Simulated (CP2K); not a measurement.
# BLYP-D3(BJ)/DZVP-MOLOPT-SR-GTH (core potential) run of GeN2H4 (SMILES [NH2][Ge][NH2])

What is the vertical ionisation energy of GeN2H4 at BLYP-D3(BJ)/DZVP-MOLOPT-SR-GTH (core potential)? 

Program for the calculation: CP2K 2026.2.

## Step 1: The structure to begin with

The species is GeN2H4 (7 atoms), meant as a singlet with charge 0. As SMILES, `[NH2][Ge][NH2]`. Geometry: relaxed at PBE0-D4/def2-TZVP. This is one conformer, not always the lowest.

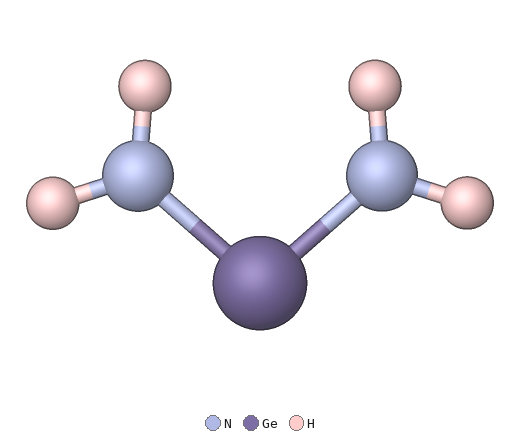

The structure, seen from a chosen angle (nitrogen light blue, germanium purple, hydrogen pink).

## Step 2: A single-point energy at BLYP-D3(BJ)/DZVP-MOLOPT-SR-GTH (core potential)

run.inp

```
&FORCE_EVAL
  METHOD Quickstep
  &DFT
    BASIS_SET_FILE_NAME BASIS_MOLOPT
    POTENTIAL_FILE_NAME GTH_POTENTIALS
    &QS
      METHOD GPW
      EPS_DEFAULT 1.0E-10
    &END
    &MGRID
      CUTOFF 400
      REL_CUTOFF 50
      NGRIDS 4
    &END
    # no periodic images
    &POISSON
      PERIODIC NONE
      POISSON_SOLVER MULTIPOLE
    &END
    &SCF
      SCF_GUESS ATOMIC
      EPS_SCF 1.0E-06
      MAX_SCF 40
      &OT
        MINIMIZER CG
        PRECONDITIONER FULL_ALL
      &END
      &OUTER_SCF
        EPS_SCF 1.0E-06
        MAX_SCF 5
      &END
    &END
    # exchange and correlation
    &XC
      &XC_FUNCTIONAL BLYP
      &END
      &VDW_POTENTIAL
        POTENTIAL_TYPE PAIR_POTENTIAL
        &PAIR_POTENTIAL
          TYPE DFTD3(BJ)
          PARAMETER_FILE_NAME dftd3.dat
          REFERENCE_FUNCTIONAL BLYP
          R_CUTOFF 15
        &END
      &END
    &END
    # extra output
    &PRINT
      &MOMENTS
        PERIODIC F
        REFERENCE COM
        MAX_MOMENT 1
      &END
      &MO_CUBES
        NLUMO 3
        NHOMO -1
        WRITE_CUBE F
      &END
      &HIRSHFELD OFF
      &END
    &END
  &END
  &SUBSYS
    &CELL
      ABC 11 9.3 9.3
      PERIODIC NONE
    &END
    &COORD
      N      4.334250     4.818550     3.996050
      Ge     5.444250     3.488850     4.577450
      N      6.708650     4.561450     5.344950
      H      3.484050     4.602450     3.503550
      H      4.466150     5.811150     4.113350
      H      6.705550     5.568950     5.382150
      H      7.515950     4.165750     5.796450
    &END
    &KIND N
      BASIS_SET DZVP-MOLOPT-SR-GTH-q5
      POTENTIAL GTH-BLYP-q5
    &END
    &KIND Ge
      BASIS_SET DZVP-MOLOPT-SR-GTH-q4
      POTENTIAL GTH-BLYP-q4
    &END
    &KIND H
      BASIS_SET DZVP-MOLOPT-SR-GTH-q1
      POTENTIAL GTH-BLYP-q1
    &END
  &END
&END

&GLOBAL
  PROJECT run
  RUN_TYPE ENERGY
  PRINT_LEVEL MEDIUM
&END
```

Run with:

```bash
$ OMP_NUM_THREADS=1 cp2k.psmp -i run.inp > run.out 2>&1
```

What it wrote:

```text
CP2K| version string:                                       CP2K version 2026.2
 CP2K| Input file name                                                   run.inp

 GLOBAL| Basis set file name                                        BASIS_MOLOPT
 GLOBAL| Potential file name                                      GTH_POTENTIALS
 GLOBAL| Coordinate file name                                      __STD_INPUT__
 GLOBAL| Method name                                                        CP2K
 GLOBAL| Project name                                                        run
 GLOBAL| Run type                                                         ENERGY
 GLOBAL| FFT library                                                       FFTW3
 GLOBAL| Diagonalization library                                       ScaLAPACK
 GLOBAL| Global print level                                               MEDIUM
 GLOBAL| Total number of message passing processes                             1
 GLOBAL| Number of threads for this process                                    1
 GLOBAL| CPU model name                                                  UNKNOWN

 CELL| Volume [angstrom^3]:                                           951.390000
 CELL| Vector a [angstrom]:      11.000     0.000     0.000   |a| =    11.000000
 CELL| Vector b [angstrom]:       0.000     9.300     0.000   |b| =     9.300000
 CELL| Vector c [angstrom]:       0.000     0.000     9.300   |c| =     9.300000
 CELL| Angle (b,c), alpha [degree]:                                    90.000000
 CELL| Angle (a,c), beta  [degree]:                                    90.000000
 CELL| Angle (a,b), gamma [degree]:                                    90.000000
 CELL| Numerically orthorhombic:                                             YES
 CELL| Periodicity                                                          NONE

 GENERATE|  Preliminary Number of Bonds generated:                             0
 GENERATE|  Achieved consistency in connectivity generation.

 PW_GRID| Information for grid number                                          1
 PW_GRID| Cutoff [a.u.]                                                     26.3
 PW_GRID| spherical cutoff:                                                   NO
 PW_GRID|   Bounds   1              0      49                Points:          50
 PW_GRID|   Bounds   2              0      49                Points:          50
 PW_GRID|   Bounds   3              0      49                Points:          50
 PW_GRID| Volume element (a.u.^3)  0.5136E-01     Volume (a.u.^3)      6420.2980
 PW_GRID| Grid span                                                    HALFSPACE

 DFT| Spin restricted Kohn-Sham (RKS) calculation                            RKS
 DFT| Multiplicity                                                             1
 DFT| Number of spin states                                                    1
 DFT| Charge                                                                   0
 DFT| Self-interaction correction (SIC)                                       NO
 DFT| Cutoffs: density                                              1.000000E-10
 DFT|          gradient                                             1.000000E-10
 DFT|          tau                                                  1.000000E-10
 DFT|          cutoff_smoothing_range                               0.000000E+00
 DFT| XC density smoothing                                                  NONE
 DFT| XC derivatives                                                          PW

 FUNCTIONAL| BECKE88:
 FUNCTIONAL| LYP:

 vdW POTENTIAL|                                                   Pair Potential
 vdW POTENTIAL|          DFT-D3 (Version 3.1)
 vdW POTENTIAL|          Potential Form: S. Grimme et al, JCP 132: 154104 (2010)
 vdW POTENTIAL|          BJ Damping: S. Grimme et al, JCC 32: 1456 (2011)
 vdW POTENTIAL|          Cutoff Radius [Bohr]:                             28.35
 vdW POTENTIAL|          s6 Scaling Factor:                               1.0000
 vdW POTENTIAL|          a1 Damping Factor:                               0.4298
 vdW POTENTIAL|          s8 Scaling Factor:                               2.6996
 vdW POTENTIAL|          a2 Damping Factor:                               4.2359
 vdW POTENTIAL|          Cutoff for CN calculation:                   0.1000E-05

 QS| Method:                                                                 GPW
 QS| Density plane wave grid type                        NON-SPHERICAL FULLSPACE
 QS| Number of grid levels:                                                    4
 QS| Density cutoff [a.u.]:                                                200.0
 QS| Multi grid cutoff [a.u.]: 1) grid level                               200.0
 QS|                           2) grid level                                66.7
 QS|                           3) grid level                                22.2
 QS|                           4) grid level                                 7.4
 QS| Grid level progression factor:                                          3.0
 QS| Relative density cutoff [a.u.]:                                        25.0
 QS| Interaction thresholds: eps_pgf_orb:                                1.0E-05
 QS|                         eps_filter_matrix:                          0.0E+00
 QS|                         eps_core_charge:                            1.0E-12
 QS|                         eps_rho_gspace:                             1.0E-10
 QS|                         eps_rho_rspace:                             1.0E-10
 QS|                         eps_gvg_rspace:                             1.0E-05
[... 155 lines left out ...]
  Decoupling Energy:                                               0.0008640778
[... 3 lines left out ...]
  Decoupling Energy:                                               0.0002658519
[... 3 lines left out ...]
  Decoupling Energy:                                              -0.0001172698
[... 3 lines left out ...]
  Decoupling Energy:                                              -0.0000528034
[... 3 lines left out ...]
  Decoupling Energy:                                               0.0005153904
[... 3 lines left out ...]
  Decoupling Energy:                                               0.0001133407
[... 3 lines left out ...]
  Decoupling Energy:                                               0.0000693507
[... 3 lines left out ...]
  Decoupling Energy:                                               0.0001401099
[... 3 lines left out ...]
  Decoupling Energy:                                               0.0000975479
[... 3 lines left out ...]
  Decoupling Energy:                                               0.0000576136
[... 3 lines left out ...]
  Decoupling Energy:                                               0.0000641810
[... 3 lines left out ...]
  Decoupling Energy:                                               0.0000488913
[... 3 lines left out ...]
  Decoupling Energy:                                               0.0000475146
[... 3 lines left out ...]
  Decoupling Energy:                                               0.0000606480
[... 3 lines left out ...]
  Decoupling Energy:                                               0.0000443613
[... 3 lines left out ...]
  Decoupling Energy:                                               0.0000365982
[... 3 lines left out ...]
  Decoupling Energy:                                               0.0000411070
[... 3 lines left out ...]
  Decoupling Energy:                                               0.0000410913
[... 3 lines left out ...]
  Decoupling Energy:                                               0.0000426424
[... 3 lines left out ...]
  Decoupling Energy:                                               0.0000414923
[... 3 lines left out ...]
  Decoupling Energy:                                               0.0000399183
[... 3 lines left out ...]
  Decoupling Energy:                                               0.0000412329
[... 3 lines left out ...]
  Decoupling Energy:                                               0.0000415047
[... 3 lines left out ...]
  Decoupling Energy:                                               0.0000410834
[... 3 lines left out ...]
  Decoupling Energy:                                               0.0000412314
[... 3 lines left out ...]
  Decoupling Energy:                                               0.0000412676
[... 3 lines left out ...]
  Decoupling Energy:                                               0.0000411166
[... 3 lines left out ...]
  Decoupling Energy:                                               0.0000412921
[... 3 lines left out ...]
  Decoupling Energy:                                               0.0000413955
[... 3 lines left out ...]
  Decoupling Energy:                                               0.0000413188
[... 1 line left out ...]
  Decoupling Energy:                                               0.0000413130
     - OT LS       0.13E+00    0.4                      -26.1464281678
  Decoupling Energy:                                               0.0000413129
    31 OT CG       0.13E+00    0.8     0.00001130       -26.1464281678 -1.30E-08
  Decoupling Energy:                                               0.0000413442
     - OT LS       0.11E+00    0.4                      -26.1464281716
  Decoupling Energy:                                               0.0000413409
    32 OT CG       0.11E+00    0.8     0.00000668       -26.1464281716 -3.81E-09
  Decoupling Energy:                                               0.0000413356
     - OT LS       0.91E-01    0.4                      -26.1464281727
  Decoupling Energy:                                               0.0000413366
    33 OT CG       0.91E-01    0.8     0.00000415       -26.1464281727 -1.08E-09
  Decoupling Energy:                                               0.0000413377
     - OT LS       0.98E-01    0.4                      -26.1464281732
  Decoupling Energy:                                               0.0000413378
    34 OT CG       0.98E-01    0.8     0.00000220       -26.1464281732 -4.46E-10
  Decoupling Energy:                                               0.0000413375
     - OT LS       0.10E+00    0.4                      -26.1464281733
  Decoupling Energy:                                               0.0000413374
    35 OT CG       0.10E+00    0.8     0.00000152       -26.1464281733 -1.31E-10
  Decoupling Energy:                                               0.0000413380
     - OT LS       0.10E+00    0.5                      -26.1464281734
  Decoupling Energy:                                               0.0000413380
    36 OT CG       0.10E+00    0.8     0.00000076       -26.1464281734 -6.31E-11

  *** SCF run converged in    36 steps ***

  Electronic density on regular grids:        -18.0000000000        0.0000000000
  Core density on regular grids:               17.9999999980       -0.0000000020
  Total charge density on r-space grids:       -0.0000000020
  Total charge density g-space grids:          -0.0000000020

  Overlap energy of the core charge distribution:               0.00000058556197
  Self energy of the core charge distribution:                -63.86306880930933
  Core Hamiltonian energy:                                     18.84430709127815
  Hartree energy:                                              26.50328857366361
  Exchange-correlation energy:                                 -7.62123255611848
  Dispersion energy:                                           -0.00972305844365

  Total energy:                                               -26.14642817336771

  outer SCF iter =    1 RMS gradient =   0.76E-06 energy =        -26.1464281734
  outer SCF loop converged in   1 iterations or   71 steps

 !-----------------------------------------------------------------------------!
                     Mulliken Population Analysis

 #  Atom  Element  Kind  Atomic population                           Net charge
       1     N        1          5.437898                             -0.437898
       2     Ge       2          3.519761                              0.480239
       3     N        1          5.438608                             -0.438608
       4     H        3          0.902496                              0.097504
       5     H        3          0.899170                              0.100830
       6     H        3          0.899410                              0.100590
       7     H        3          0.902658                              0.097342
 # Total charge                             18.000000                 -0.000000

 !-----------------------------------------------------------------------------!

 ELECTRIC/MAGNETIC MOMENTS
  Reference Point [Bohr]             10.33436184      7.31305273      8.70601806
  Charges
    Electronic=    -18.00000000    Core=    18.00000000    Total=    -0.00000000
  Dipoles are based on the traditional operator.
  Dipole moment [Debye]
    X=  0.5161805E-01 Y=  0.9531153E+00 Z=  0.7605614E-01  Total=      0.9575373

  Eigenvalues of the occupied subspace spin            1
 ---------------------------------------------
      -0.75355266     -0.73116170     -0.45794425     -0.43098303
      -0.41382792     -0.32562463     -0.23497569     -0.20411181
      -0.19333553
 Fermi Energy [eV] :   -5.260927

  Using OT eigensolver for additional unoccupied orbitals spin            1
  Lowest Eigenvalues of the unoccupied subspace spin            1
 -----------------------------------------------------
 OT| Eigensolver reached convergence in 163 iterations
      -0.03400311      0.03800203      0.07536229

 HOMO - LUMO gap [eV] :    4.335656

 ENERGY| Total FORCE_EVAL ( QS ) energy [hartree]            -26.146428173367713

 MEMORY| Estimated peak process memory [MiB]                                 848

 -------------------------------------------------------------------------------
 ----                             MULTIGRID INFO                            ----
 -------------------------------------------------------------------------------
 count for grid        1:           8272          cutoff [a.u.]          200.00
 count for grid        2:           3902          cutoff [a.u.]           66.67
 count for grid        3:           2276          cutoff [a.u.]           22.22
 count for grid        4:            768          cutoff [a.u.]            7.41
 total gridlevel count  :          15218

 -------------------------------------------------------------------------------
 -                                                                             -
 -                                T I M I N G                                  -
 -                                                                             -
 -------------------------------------------------------------------------------
 SUBROUTINE                       CALLS  ASD         SELF TIME        TOTAL TIME
                                MAXIMUM       AVERAGE  MAXIMUM  AVERAGE  MAXIMUM
 CP2K                                 1  1.0    0.127    0.127   44.327   44.327
 qs_energies                          1  2.0    0.000    0.000   43.818   43.818
 scf_env_do_scf                       1  3.0    0.000    0.000   43.030   43.030
 scf_env_do_scf_inner_loop           71  4.0    0.005    0.005   42.300   42.300
 qs_ks_update_qs_env                 72  5.0    0.000    0.000   33.423   33.423
 rebuild_ks_matrix                   71  6.0    0.000    0.000   33.419   33.419
 qs_ks_build_kohn_sham_matrix        71  7.0    0.007    0.007   33.419   33.419
 fft_wrap_pw1pw2                    898 10.1    0.013    0.013   26.198   26.198
 qs_vxc_create                       71  8.0    0.001    0.001   25.480   25.480
 fft_wrap_pw1pw2_200                574 11.7    0.148    0.148   25.105   25.105
 xc_vxc_pw_create                    36  9.0    0.308    0.308   16.952   16.952
 xc_rho_set_and_dset_create          71 10.0    1.872    1.872   16.730   16.730
 fft3d_s                            899 12.1   16.346   16.346   16.355   16.355
 xc_pw_derive                       321 11.0    0.003    0.003   15.319   15.319
 qs_rho_update_rho_low               72  5.0    0.000    0.000    9.494    9.494
 -------------------------------------------------------------------------------

 -------------------------------------------------------------------------------
```

Wall time 45 s (1 thread of Arm Neoverse V2, shared host); peak memory 0.83 GiB.

[end of part 1 of 2]
